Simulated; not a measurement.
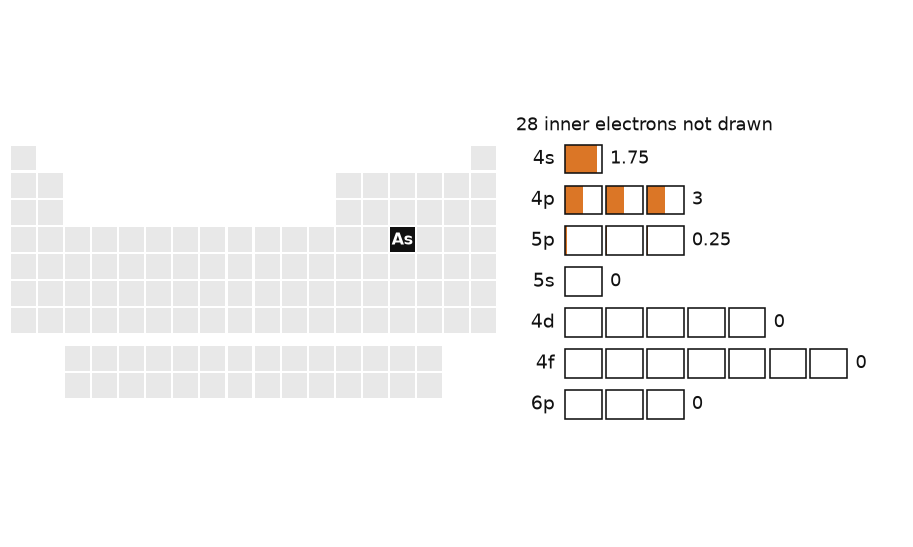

Fig. 1: Left, the place of arsenic in the periodic table; right, the outer shells as the input fills them: a box for each of the 2l + 1 orbitals, shaded by the share of the shell that is filled, with the electron count at the right.

**Run report: As, atomic calculation**

- system: atomic arsenic (As) in the configuration [Ar] 3d10 4s1.75 4p3 5p0.25 (4s: 1 up, 0.75 down, 4p: 3 up, 0 down, 5p: 0.25 up, 0 down).
- method: scalar-relativistic Kohn-Sham, r2SCAN, spin-polarised, spherical densities, finite nucleus (the in-house radial solver)

**Input file**
```
Z 33
configuration [Ar] 3d10 4s1.75 4p3 5p0.25 5s0 4d0 4f0 6p0
relativity scalar-relativistic
functional r2scan,r2scan
spin polarised
nucleus finite rms 4.0968 fm
c 137.035999084
```

Energies in input and log are in hartree, lengths in bohr (the nuclear radius in fm).

Hardware: 1 CPU thread, shared host.

The run was one of a batch that the task file lists, launched with:
```bash
python <driver script> task.json out
```

**The program's output**
```
1s      1   1.0000        -431.93023251
2s      1   1.0000         -55.16658141
2p      1   3.0000         -48.30708779
3s      1   1.0000          -7.25782363
3p      1   3.0000          -5.10885269
3d      1   5.0000          -1.59384550
4s      1   1.0000          -0.66054213
4p      1   3.0000          -0.29304734
5p      1   0.2500          -0.01697454
5s      1   0.0000          -0.03489854
4d      1   0.0000          -0.00627441
4f      1   0.0000           0.00025973
6p      1   0.0000          -0.00093222
1s      2   1.0000        -431.92249100
2s      2   1.0000         -55.16582767
2p      2   3.0000         -48.30194132
3s      2   1.0000          -7.25123207
3p      2   3.0000          -5.10103281
3d      2   5.0000          -1.58029260
4s      2   0.7500          -0.52118823
4p      2   0.0000          -0.14992212
5p      2   0.0000           0.00011204
5s      2   0.0000           0.00005655
4d      2   0.0000           0.00018442
4f      2   0.0000           0.00027114
6p      2   0.0000           0.00033090
Etot -2261.12519707737
Ekin 2304.725422460088
Encl -5448.188832470258
Eh 966.3374790978925
Exc -83.99926616509276
err 3.1874015825941256e-06
it 15
```

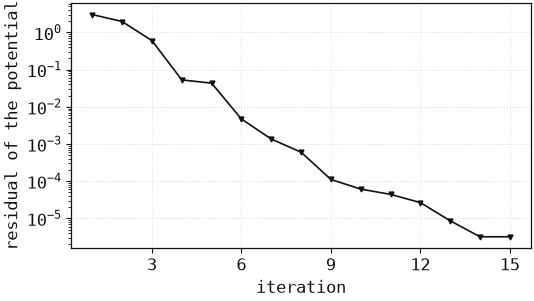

Fig. 2: Convergence: residual of the potential against the iteration. The residual falls almost steadily, with no more than small rises or pauses. It goes from 3.0 to 3.2×10⁻⁶ in 15 steps.

**Orbitals**

| orbital | occupation | energy (eV) | ⟨r⟩ (bohr) | outer maximum (bohr) |
| --- | --- | --- | --- | --- |
| 1s up | 1 | −11753.4 | 0.04551 | 0.0297 |
| 1s down | 1 | −11753.2 | 0.04550 | 0.0297 |
| 2s up | 1 | −1501.2 | 0.2025 | 0.170 |
| 2s down | 1 | −1501.1 | 0.2025 | 0.170 |
| 2p up | 3 | −1314.5 | 0.1772 | 0.136 |
| 2p down | 3 | −1314.4 | 0.1772 | 0.136 |
| 3s up | 1 | −197.495 | 0.5971 | 0.521 |
| 3s down | 1 | −197.316 | 0.5973 | 0.521 |
| 3p up | 3 | −139.019 | 0.6166 | 0.521 |
| 3p down | 3 | −138.806 | 0.6163 | 0.521 |
| 3d up | 5 | −43.371 | 0.6802 | 0.479 |
| 3d down | 5 | −43.002 | 0.6735 | 0.479 |
| 4s up | 1 | −17.974 | 1.933 | 1.62 |
| 4s down | 0.75 | −14.182 | 1.924 | 1.60 |
| 4p up | 3 | −7.974 | 2.404 | 1.95 |
| 4p down | 0 | −4.080 | 2.382 | 1.93 |
| 5s up | 0 | −0.950 | 8.778 | 7.23 |
| 5p up | 0.25 | −0.462 | 13.93 | 12.5 |
| 4d up | 0 | −0.171 | 18.08 | 16.4 |

**Slater integrals of the outer shells (hartree)**

| integral | value |
| --- | --- |
| F0(5p,5p) | 0.0647 |
| F2(5p,5p) | 0.0349 |
| F0(5p,4p) | 0.0830 |
| F2(5p,4p) | 0.0065 |
| G0(5p,4p) | 0.0009 |
| G2(5p,4p) | 0.0010 |
| F0(5p,4s) | 0.0833 |
| G1(5p,4s) | 0.0014 |

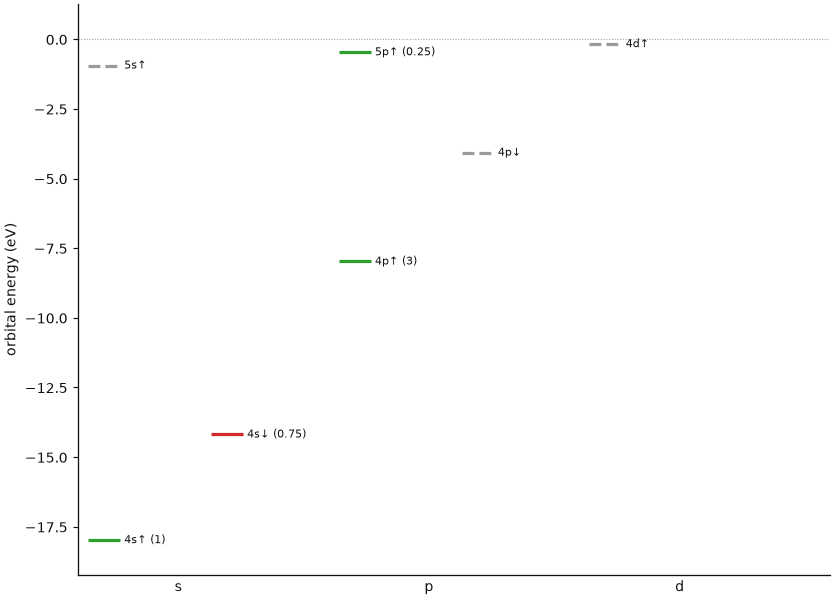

Fig. 3: The outer levels are drawn (occupations in brackets, up spins at the left of each column and down spins at the right, empty levels dashed). The highest occupied level is 5p up at −0.462 eV. From the top down the occupied levels run 5p up (−0.462 eV), 4p up (−7.97 eV), 4s down (−14.2 eV), 4s up (−18.0 eV). The lowest empty level drawn is 4p down at −4.08 eV. The largest exchange splitting (down less up) among the shells drawn in both spins is that of 4p, 3.89 eV. The order isn't aufbau: the empty 4p down and 5s up levels lie under the highest occupied one.

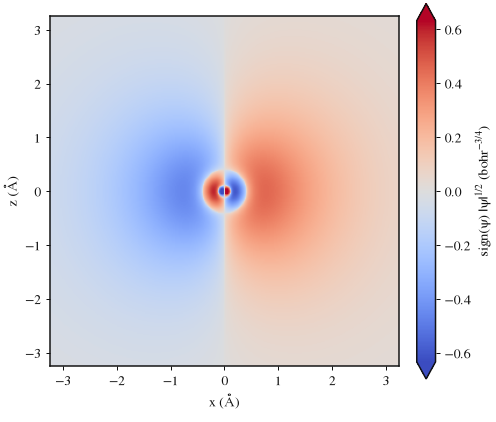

Fig. 4: The 4p(x) orbital of down spin. In the xz plane through the nucleus, the colour gives the signed square root of ψ. (1 bohr = 0.529 Å.) The radial function comes from the spherical calculation and is multiplied by a real spherical harmonic; the overall sign is chosen so that the largest lobe of P(r) is positive; at the scalar-relativistic level it is the large component. It has the nodal plane yz and 2 radial nodes, at r = 0.216 and 0.774 bohr. The outermost maximum of P² lies at 1.93 bohr, ⟨r⟩ = 2.38 bohr, 90 % of the charge lies within 3.65 bohr, and the eigenvalue is −4.08 eV (the orbital is empty).

**Results in brief**

```tsv
quantity	value
outcome	converged
total energy	−2261.1252 hartree
kinetic energy	2304.7254 hartree
electron–nucleus energy	−5448.1888 hartree
Hartree energy	966.337479 hartree
exchange–correlation energy	−83.999266 hartree
radius at density 0.001 e/bohr³	4.23 bohr
SCF iterations	15
```

Cost: the run behind this took 0.31 s of wall time on one thread (processor not recorded).
